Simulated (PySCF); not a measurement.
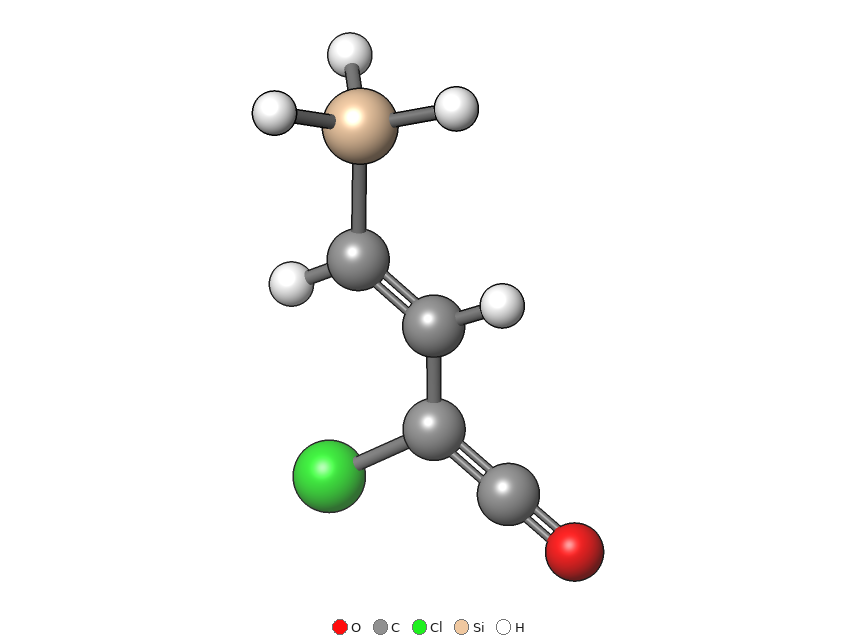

The geometry was computed by an optimisation with GFN2-xTB. No frequency run is at hand to confirm it as a minimum. Method: CAM-B3LYP/def2-SVPD, gas phase (PySCF 2.14.0). Excitations: vertical, linear response.

**Give the mean static polarisability at this level.**

98.0 bohr³.

**What is the brightest of the 8 lowest singlets?**

5.56 eV.

**Give the LUMO energy (Kohn–Sham orbital) at this level.**

−1.17 eV.

**Estimate the HOMO energy (Kohn–Sham orbital).**

−7.94 eV.

The geometry is semi-empirical. Around Si such bond lengths and angles can be off by a tenth of an ångström or more and by several degrees, and values that hang on the shape move with them.

Run time: the TDDFT CAM-B3LYP/def2-SVPD run behind this (12 atoms in its input) took 25 s of wall time on one thread of AMD EPYC 7R43, with a peak memory of 0.87 GiB. The host was shared with other jobs.
